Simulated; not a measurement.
## Run report: SmS, single-point calculation (part 1 of 3)

SmS (Fm-3m, 4 atoms in the cell), computed with DFT PBE+U, scalar-relativistic, plane waves, PAW, Ueff = 3 eV on Sm atom 1 f; Ueff = 3 eV on Sm atom 3 f.

The structure was built on a prototype by a generator; it need not be a known phase. The run did not end well. It belongs to a series of runs on one base structure; here: random orbitals: random, high filling.

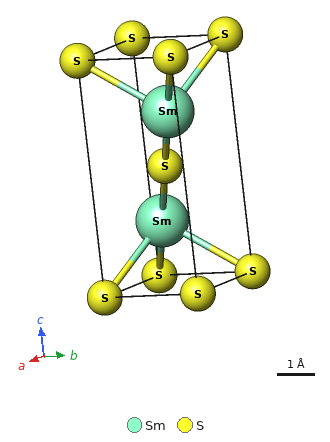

Fig. 1: The structure (ball-and-stick view of the reduced cell, seen slightly off an axis).

### The input
```yaml
crystal:
  lattice:
    - [0.0, 2.94000062, 2.94000062]
    - [2.94000062, 0.0, 2.94000062]
    - [5.88000124, 5.88000124, 0.0]
  atoms:
    - { symbol: Sm, position: [0.5, 0.5, 0.25], spin: 6.0 }
    - { symbol: S, position: [0.0, 0.0, 0.0] }
    - { symbol: Sm, position: [0.5, 0.5, 0.75], spin: -6.0 }
    - { symbol: S, position: [0.0, 0.0, 0.5] }
basis:
  ecutwfc: 420
  ecutrho_ratio: 4
kpoints:
  mp_grid: { grid: [6, 6, 6] }
hamiltonian:
  xc: pbe
  hubbard:
    sites:
      - { site: 0, l: f, u_eff: 3.0, starting_ns: [{ spin: up, occupation_matrix: s0up }, { spin: down, occupation_matrix: s0down }] }
      - { site: 2, l: f, u_eff: 3.0, starting_ns: [{ spin: up, occupation_matrix: s2up }, { spin: down, occupation_matrix: s2down }] }
    occupation_matrices:
      s0up:
        matrix:
          - [0.87921, 0.01464, -0.05857, -0.01171, 0.06736, -0.24893, -0.08786]
          - [0.01464, 0.96764, 0.00945, 0.00189, -0.01086, 0.04015, 0.01417]
          - [-0.05857, 0.00945, 0.93221, -0.00756, 0.04346, -0.1606, -0.05668]
          - [-0.01171, 0.00189, -0.00756, 0.96849, 0.00869, -0.03212, -0.01134]
          - [0.06736, -0.01086, 0.04346, 0.00869, 0.92002, 0.18469, 0.06518]
          - [-0.24893, 0.04015, -0.1606, -0.03212, 0.18469, 0.28745, -0.2409]
          - [-0.08786, 0.01417, -0.05668, -0.01134, 0.06518, -0.2409, 0.88498]
      s0down:
        matrix:
          - [0.02, 0.0, 0.0, 0.0, 0.0, 0.0, 0.0]
          - [0.0, 0.02, 0.0, 0.0, 0.0, 0.0, 0.0]
          - [0.0, 0.0, 0.02, 0.0, 0.0, 0.0, 0.0]
          - [0.0, 0.0, 0.0, 0.02, 0.0, 0.0, 0.0]
          - [0.0, 0.0, 0.0, 0.0, 0.02, 0.0, 0.0]
          - [0.0, 0.0, 0.0, 0.0, 0.0, 0.02, 0.0]
          - [0.0, 0.0, 0.0, 0.0, 0.0, 0.0, 0.02]
      s2up:
        matrix:
          - [0.02, 0.0, 0.0, 0.0, 0.0, 0.0, 0.0]
          - [0.0, 0.02, 0.0, 0.0, 0.0, 0.0, 0.0]
          - [0.0, 0.0, 0.02, 0.0, 0.0, 0.0, 0.0]
          - [0.0, 0.0, 0.0, 0.02, 0.0, 0.0, 0.0]
          - [0.0, 0.0, 0.0, 0.0, 0.02, 0.0, 0.0]
          - [0.0, 0.0, 0.0, 0.0, 0.0, 0.02, 0.0]
          - [0.0, 0.0, 0.0, 0.0, 0.0, 0.0, 0.02]
      s2down:
        matrix:
          - [0.95127, 0.01739, -0.03612, 0.10701, 0.0107, 0.06421, -0.01204]
          - [0.01739, 0.95385, 0.03354, -0.09937, -0.00994, -0.05962, 0.01118]
          - [-0.03612, 0.03354, 0.90035, 0.20638, 0.02064, 0.12383, -0.02322]
          - [0.10701, -0.09937, 0.20638, 0.35851, -0.06115, -0.36689, 0.06879]
          - [0.0107, -0.00994, 0.02064, -0.06115, 0.96389, -0.03669, 0.00688]
          - [0.06421, -0.05962, 0.12383, -0.36689, -0.03669, 0.74987, 0.04128]
          - [-0.01204, 0.01118, -0.02322, 0.06879, 0.00688, 0.04128, 0.96226]
    ns_hold: { iters: 12 }
scf:
  occupations: { method: gaussian, width: 0.05 }
  lower_state_search: "off"
  max_iter: 150
output:
  forces: true
  stress: true
  eigenvalues: true
  populations: true
  hubbard: { sites: [{ site: 0, l: f }, { site: 2, l: f }] }
  write_density: true
  write_potential: true
  elf: true
  volumetric_format: npy
magnetization:
  spin_polarized: true
```

Machine: 4 threads of Arm Neoverse V1, 24 GiB of memory available, shared host.

Launch command:
```bash
dft run input.yaml --threads 4 --pin off --max-ram 6144MiB --backend cpu --events-out ev --progress --plain --runs-dir out
```

### The program's output
```
Warning: crystal.symmetry: narrowed to the stabiliser of the occupation matrices — unitary ops 12 → 2, anti-unitary 12 → 0; lowered by the specified shells (site 0, l: f), (site 2, l: f); largest admitted image defect 4.4e-16, smallest excluded 5.5e-1 — at a splitting's scale: the group the occupation matrices' own texture admits
Sm: projections on atomic orbitals take those of the free atom [Kr 4d10] 4f6 5s2 5p6 5d0 6s2, of charge +0.00 (hamiltonian.pseudopotentials.projection_atoms); the dataset's partial waves leave at most 1.0e-3 of an orbital's norm unspanned inside its sphere
S: projections on atomic orbitals take those of the free atom [Ne] 3s2 3p4, of charge +0.00 (hamiltonian.pseudopotentials.projection_atoms); the dataset's partial waves leave at most 1.6e-7 of an orbital's norm unspanned inside its sphere
band count auto-derived: 36, from the close of a first SCF at 34 (N_el = 44.0; filled up to band 22; 34 by the electrons, moments and atoms)
Engine: dft, aarch64-unknown-linux-gnu
Pseudopotentials: kind: paw
Pseudopotential: Sm, paw, valence charge 16, recommended cutoff 420 eV (normal), Sm.paw
Pseudopotential: S, paw, valence charge 6, recommended cutoff 420 eV (normal), S.paw
Functional definition: PBE
  parameter kappa = 0.804
  parameter beta = 0.06672455060314922
  exchange = pbe_x(kappa = kappa, mu = beta*pi^2/3)
  correlation = pbe_c(beta = beta)
Crystal: 4 atoms, lattice volume = 101.649 Å³
Basis set: ecut = 420 eV, 1943 PW (Γ), exchange–correlation on 60×60×120 points (8 copies of the dense FFT grid, shifted against one another)
Bands: 34, of which v1, the nominal top of the filled ones, is band 22 counted from 1 (21 counted from 0)
Symmetry: 2 space group operations
k-points: 112 of 216
Non-local potential: Sm, projectors of the file, l = 0: 3, l = 1: 2, l = 2: 2, l = 3: 3
Non-local potential: S, projectors of the file, l = 0: 2, l = 1: 2, l = 2: 2
PAW form: soft (Blöchl's): semilocal exchange-correlation on the pseudo side does not see the compensation charge
PAW one-centre angular grid: Sm, 590 points (default); XC on 64 Gauss nodes
PAW one-centre angular grid: S, 110 points (default); XC on 64 Gauss nodes
Initial density: superposition of atomic densities (chi_scale 0.1, normalization cell, long waves kept (reshape's long-wave potential 0.00 eV rms))
Starting moments: Σ|m| = 12 μB on 2 of 4 sites
Initial wavefunctions: pseudopotential atomic-orbital guess
Functional: x = pbe(κ = 0.804, μ = 0.2195149727645171), c = pbe(β = 0.06672455060314922)
```

Timing: the run behind this (4 atoms in its input) was stopped at its time limit after 4.7 min of wall time on 4 threads of Arm Neoverse V1. The machine was shared with other jobs. The program was a development build.
